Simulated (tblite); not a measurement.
## C₅H₁₄SSi: geometry relaxation

The run: geometry relaxation of C₅H₁₄SSi. Method and program: GFN2-xTB geometry optimisation, gas phase (tblite 0.8.0).

It belongs to a series of runs on one base structure; here: constitutional isomer.

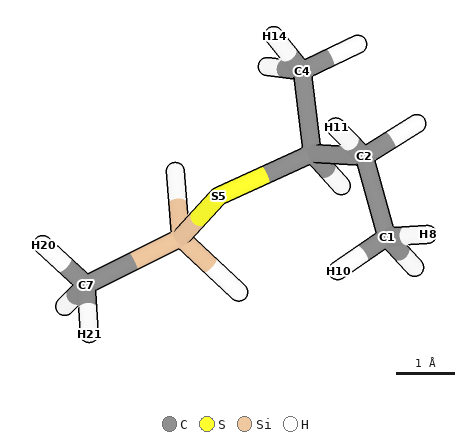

Fig. 1: The input geometry (stick view, seen at a tilt; atoms are numbered from 1 in the order of the input). Bond lengths as drawn: C–C 1.51 to 1.55 Å, C–H 1.09 to 1.11 Å, C–S 1.83 Å, C–Si 1.85 Å, H–Si 1.48 Å and S–Si 2.15 Å.

Input:
```
{"job": {"kind": "relax", "xc": "GFN2-xTB", "basis": "xTB"}, "charge": 0, "multiplicity": 1}
C     -2.491600     1.311500    -0.545800
C     -2.255600    -0.133000    -0.162900
C     -0.794000    -0.609700    -0.383700
C     -0.699000    -2.106400    -0.161100
S      0.347600     0.261200     0.748200
Si     2.224000     0.260400    -0.304600
C      3.488200     1.145500     0.709000
H     -3.559500     1.553100    -0.446500
H     -2.201300     1.492600    -1.582500
H     -1.957000     2.009500     0.101100
H     -2.547100    -0.290600     0.891800
H     -2.928000    -0.765200    -0.752400
H     -0.536000    -0.385200    -1.415900
H     -0.967000    -2.386700     0.870800
H     -1.378900    -2.642800    -0.823700
H      0.309100    -2.486600    -0.338100
H      2.625100    -1.145400    -0.539000
H      2.026300     0.925600    -1.610400
H      4.457500     1.163300     0.213400
H      3.636100     0.658800     1.689500
H      3.192100     2.186900     0.904700
```

The first line tells a small driver script what to run in tblite; the rest is the geometry in Å.

Launch command:
```bash
OMP_NUM_THREADS=1 python <driver script> task.json out
```

Output:
```
step      E/eV     max force
  0    -621.58697    1.374
  1    -621.64742    0.461
  2    -621.65567    0.183
  3    -621.66144    0.164
  4    -621.66503    0.197
  5    -621.66809    0.186
  6    -621.66991    0.098
  7    -621.67132    0.094
  8    -621.67286    0.111
  9    -621.67471    0.140
 10    -621.67636    0.105
 11    -621.67758    0.100
 12    -621.67863    0.093
 13    -621.67976    0.103
 14    -621.68091    0.096
 15    -621.68183    0.058
 16    -621.68251    0.069
 17    -621.68314    0.083
 18    -621.68377    0.072
 19    -621.68433    0.056
 20    -621.68484    0.060
 21    -621.68540    0.060
 22    -621.68606    0.074
 23    -621.68667    0.063
 24    -621.68706    0.037
 25    -621.68727    0.028
 26    -621.68744    0.035
 27    -621.68761    0.036
 28    -621.68777    0.030
 29    -621.68790    0.025
 30    -621.68802    0.026
 31    -621.68813    0.025
 32    -621.68823    0.022
 33    -621.68830    0.013
 34    -621.68834    0.014
 35    -621.68838    0.016
 36    -621.68843    0.017
 37    -621.68848    0.019
 38    -621.68854    0.017
 39    -621.68859    0.018
 40    -621.68865    0.024
 41    -621.68872    0.023
 42    -621.68879    0.022
 43    -621.68887    0.025
 44    -621.68896    0.022
 45    -621.68904    0.027
 46    -621.68912    0.023
 47    -621.68920    0.023
 48    -621.68929    0.023
 49    -621.68939    0.025
 50    -621.68948    0.030
 51    -621.68956    0.025
 52    -621.68963    0.022
 53    -621.68970    0.021
 54    -621.68979    0.022
 55    -621.68987    0.025
 56    -621.68994    0.018
 57    -621.68998    0.015
 58    -621.69001    0.013
 59    -621.69004    0.010
 60    -621.69006    0.012
 61    -621.69007    0.011
 62    -621.69009    0.012
 63    -621.69011    0.010
 64    -621.69013    0.010
 65    -621.69015    0.012
 66    -621.69017    0.014
 67    -621.69020    0.013
 68    -621.69024    0.014
 69    -621.69027    0.015
 70    -621.69031    0.012
 71    -621.69036    0.016
 72    -621.69041    0.017
 73    -621.69045    0.013
 74    -621.69049    0.013
 75    -621.69052    0.015
 76    -621.69055    0.014
 77    -621.69058    0.013
 78    -621.69060    0.011
 79    -621.69062    0.010
```

Trajectory as extended XYZ (Å, eV, eV/Å), 5 of the 80 frames kept, from step=0 to step=79:
```
21
Properties=species:S:1:pos:R:3:forces:R:3 step=0 energy=-621.58697
C    -2.4916    1.3115   -0.5458   -0.3710   0.4930  -0.0190
C    -2.2556   -0.1330   -0.1629    0.2320  -0.3280   0.5100
C    -0.7940   -0.6097   -0.3837   -0.9860  -0.1720  -0.0070
C    -0.6990   -2.1064   -0.1611    0.0290  -0.5820   0.4150
S     0.3476    0.2612    0.7482    0.1010   0.2230   0.0760
Si    2.2240    0.2604   -0.3046   -0.6470  -0.6650  -0.8530
C     3.4882    1.1455    0.7090    0.6240   0.5850   1.0750
H    -3.5595    1.5531   -0.4465    0.2770  -0.1130  -0.0760
H    -2.2013    1.4926   -1.5825    0.0130  -0.0070   0.1220
H    -1.9570    2.0095    0.1011    0.1170  -0.2190  -0.1000
H    -2.5471   -0.2906    0.8918    0.2960   0.1070  -0.3030
H    -2.9280   -0.7652   -0.7524    0.2070  -0.0330  -0.0970
H    -0.5360   -0.3852   -1.4159    0.2850   0.1760  -0.0790
H    -0.9670   -2.3867    0.8708    0.0730   0.2960  -0.3280
H    -1.3789   -2.6428   -0.8237    0.0190   0.0950  -0.0510
H     0.3091   -2.4866   -0.3381   -0.0490   0.1640  -0.0440
H     2.6251   -1.1454   -0.5390   -0.0910   0.2330   0.0260
H     2.0263    0.9256   -1.6104   -0.0350  -0.1260   0.2130
H     4.4575    1.1633    0.2134   -0.1460   0.0020   0.0100
H     3.6361    0.6588    1.6895   -0.0900   0.2660  -0.4460
H     3.1921    2.1869    0.9047    0.1430  -0.3920  -0.0450
21
Properties=species:S:1:pos:R:3:forces:R:3 step=20 energy=-621.68484
C    -2.4649    1.3097   -0.5444    0.0010   0.0360  -0.0120
C    -2.2417   -0.1460   -0.1607    0.0010   0.0330  -0.0070
C    -0.8083   -0.6102   -0.3985    0.0080   0.0070   0.0220
C    -0.6781   -2.1045   -0.1638    0.0090  -0.0170   0.0110
S     0.3131    0.2942    0.7583    0.0230  -0.0090  -0.0320
Si    2.1645    0.2394   -0.3207    0.0120   0.0090   0.0080
C     3.4526    1.1430    0.7248   -0.0160  -0.0040  -0.0120
H    -3.5115    1.5768   -0.4234   -0.0100   0.0030   0.0230
H    -2.1850    1.4831   -1.5812    0.0000  -0.0220  -0.0300
H    -1.8657    1.9612    0.0856    0.0190   0.0030   0.0140
H    -2.4793   -0.2838    0.8963   -0.0200  -0.0070  -0.0200
H    -2.9083   -0.7850   -0.7472    0.0080   0.0110   0.0070
H    -0.4936   -0.3513   -1.4132    0.0060   0.0090   0.0300
H    -0.9463   -2.3329    0.8647   -0.0310  -0.0460   0.0110
H    -1.3454   -2.6431   -0.8343   -0.0040  -0.0320   0.0120
H     0.3374   -2.4508   -0.3355    0.0410   0.0340  -0.0270
H     2.5513   -1.1562   -0.5444   -0.0090   0.0090   0.0030
H     1.9347    0.8884   -1.6134   -0.0020  -0.0030   0.0150
H     4.4092    1.1531    0.2117   -0.0170  -0.0010   0.0080
H     3.5936    0.6592    1.6872   -0.0120   0.0030  -0.0200
H     3.1628    2.1725    0.9139   -0.0080  -0.0140  -0.0060
21
Properties=species:S:1:pos:R:3:forces:R:3 step=40 energy=-621.68865
C    -2.4459    1.3173   -0.5477    0.0000   0.0030   0.0000
C    -2.2428   -0.1408   -0.1595    0.0100  -0.0070  -0.0020
C    -0.8095   -0.6140   -0.3821    0.0060  -0.0070   0.0000
C    -0.6655   -2.1106   -0.1595   -0.0100   0.0020  -0.0040
S     0.3137    0.2838    0.7758   -0.0060  -0.0060  -0.0010
Si    2.1508    0.2347   -0.3239   -0.0080  -0.0030  -0.0060
C     3.4321    1.1424    0.7212    0.0020   0.0000  -0.0020
H    -3.4813    1.6094   -0.3927   -0.0080   0.0020   0.0120
H    -2.1980    1.4737   -1.5957    0.0080  -0.0050  -0.0060
H    -1.8106    1.9569    0.0591    0.0090   0.0100  -0.0030
H    -2.4998   -0.2777    0.8927    0.0060  -0.0040  -0.0040
H    -2.9058   -0.7728   -0.7567   -0.0020  -0.0050   0.0040
H    -0.4884   -0.3474   -1.3925    0.0040  -0.0090   0.0000
H    -0.9390   -2.3606    0.8636    0.0020  -0.0020  -0.0150
H    -1.3173   -2.6560   -0.8404   -0.0050   0.0020   0.0040
H     0.3596   -2.4314   -0.3327   -0.0190   0.0070   0.0120
H     2.5375   -1.1589   -0.5584    0.0030   0.0080   0.0070
H     1.9068    0.8848   -1.6128   -0.0020   0.0070   0.0050
H     4.3896    1.1554    0.2116    0.0060   0.0070   0.0060
H     3.5693    0.6588    1.6837    0.0020   0.0030  -0.0030
H     3.1355    2.1699    0.9087    0.0000  -0.0020  -0.0030
21
Properties=species:S:1:pos:R:3:forces:R:3 step=59 energy=-621.69004
C    -2.4217    1.3195   -0.5520    0.0050  -0.0050   0.0010
C    -2.2352   -0.1401   -0.1604    0.0020  -0.0030   0.0020
C    -0.8079   -0.6320   -0.3810   -0.0050  -0.0050   0.0020
C    -0.6877   -2.1312   -0.1624   -0.0010   0.0050  -0.0010
S     0.3175    0.2464    0.7902    0.0050  -0.0020  -0.0010
Si    2.1482    0.2449   -0.3220   -0.0030   0.0000   0.0000
C     3.4259    1.1605    0.7216   -0.0030  -0.0020  -0.0020
H    -3.4408    1.6384   -0.3480    0.0000  -0.0020  -0.0050
H    -2.2206    1.4615   -1.6121    0.0080  -0.0010  -0.0010
H    -1.7421    1.9474    0.0183    0.0000   0.0090   0.0000
H    -2.4896   -0.2702    0.8933    0.0030  -0.0010   0.0010
H    -2.9089   -0.7665   -0.7517    0.0020   0.0000   0.0020
H    -0.4759   -0.3674   -1.3886   -0.0050  -0.0020   0.0090
H    -0.9852   -2.3826    0.8535   -0.0020   0.0010  -0.0070
H    -1.3323   -2.6653   -0.8590    0.0050   0.0020   0.0040
H     0.3371   -2.4631   -0.3133   -0.0080   0.0000  -0.0040
H     2.5548   -1.1401   -0.5725   -0.0030   0.0070  -0.0050
H     1.8814    0.9125   -1.5974    0.0020  -0.0040   0.0020
H     4.3839    1.1790    0.2127    0.0000   0.0020   0.0000
H     3.5659    0.6786    1.6844    0.0010   0.0000   0.0020
H     3.1243    2.1866    0.9083   -0.0040   0.0010  -0.0010
21
Properties=species:S:1:pos:R:3:forces:R:3 step=79 energy=-621.69062
C    -2.3984    1.3198   -0.5568    0.0020   0.0020   0.0010
C    -2.2277   -0.1371   -0.1483   -0.0010   0.0040   0.0030
C    -0.8064   -0.6441   -0.3709   -0.0030   0.0020  -0.0040
C    -0.7028   -2.1459   -0.1660    0.0000   0.0030   0.0020
S     0.3275    0.2163    0.8055   -0.0040  -0.0080  -0.0040
Si    2.1459    0.2486   -0.3259   -0.0040   0.0020   0.0020
C     3.4154    1.1723    0.7204   -0.0010  -0.0010  -0.0010
H    -3.4165    1.6503   -0.3663    0.0030  -0.0040  -0.0040
H    -2.1855    1.4470   -1.6166   -0.0010   0.0020   0.0020
H    -1.7187    1.9497    0.0118    0.0000  -0.0020   0.0010
H    -2.4780   -0.2531    0.9079   -0.0020   0.0010   0.0030
H    -2.9111   -0.7629   -0.7291    0.0040   0.0050  -0.0020
H    -0.4717   -0.3755   -1.3760    0.0020  -0.0020  -0.0050
H    -1.0125   -2.4045    0.8441    0.0020  -0.0040   0.0000
H    -1.3463   -2.6657   -0.8744    0.0030  -0.0010   0.0050
H     0.3197   -2.4865   -0.3119   -0.0010   0.0000   0.0010
H     2.5611   -1.1291   -0.5999    0.0030   0.0060   0.0010
H     1.8628    0.9296   -1.5906   -0.0040  -0.0020   0.0000
H     4.3736    1.2044    0.2127   -0.0020  -0.0010  -0.0010
H     3.5597    0.6892    1.6821    0.0030   0.0010  -0.0010
H     3.1008    2.1942    0.9098    0.0010  -0.0020   0.0020
```

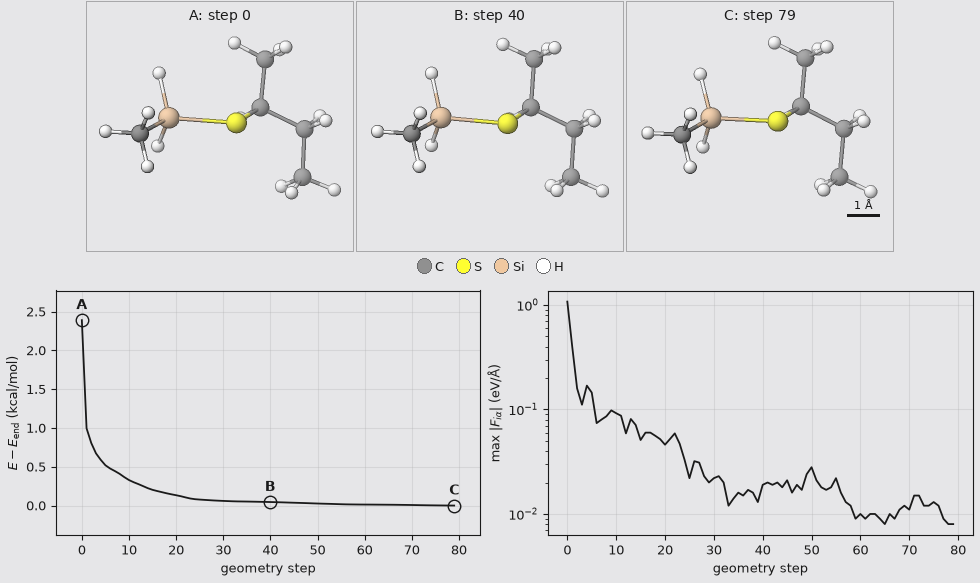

Fig. 2: Frames of the relaxation (ball-and-stick view, seen at a tilt) above the curves, on which the letters mark them (steps are counted from 0).

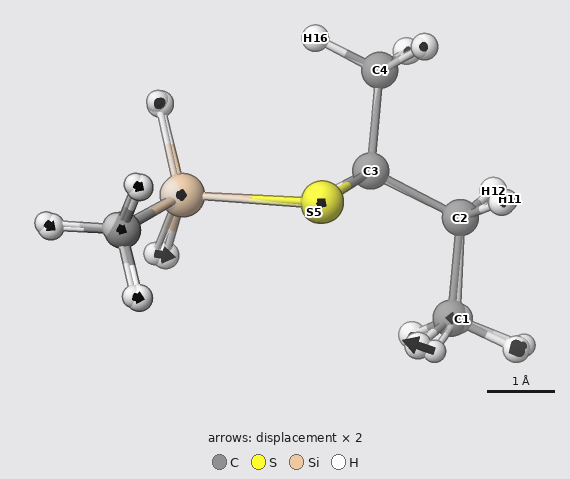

Fig. 3: Start (faint) and end (solid) with the displacements as black arrows, magnified 2 times (ball-and-stick view, seen at a tilt). The two geometries are laid on each other by the best rigid fit. H10 moves most after the best rigid fit: 0.26 Å. Largest moves by element: H 0.26 Å, C 0.09 Å, Si 0.08 Å, S 0.08 Å. Distances before and after: Si6–C7 1.846 → 1.887 Å, C2–C3 1.553 → 1.525 Å, C3–S5 1.828 → 1.847 Å, Si6–H17 1.481 → 1.465 Å. Among the angles that change: S5–C3–H13 109.9° → 106.5°, C3–S5–Si6 104.0° → 101.1°, C2–C3–H13 107.1° → 109.7°. The energy falls by 2.39 kcal/mol in 79 geometry steps. The largest force component goes from 1.1 to 0.008 eV/Å. (Atoms are counted from 1 in the order of the input.)

Key numbers:

- outcome: converged
- total energy: −621.6906 eV
- hardware: 1 CPU thread, shared host
- wall time: 1.7 s
- peak memory: 0.18 GiB

Hardware used: one thread of Intel Xeon at 2.5 GHz. The machine was shared with other jobs.
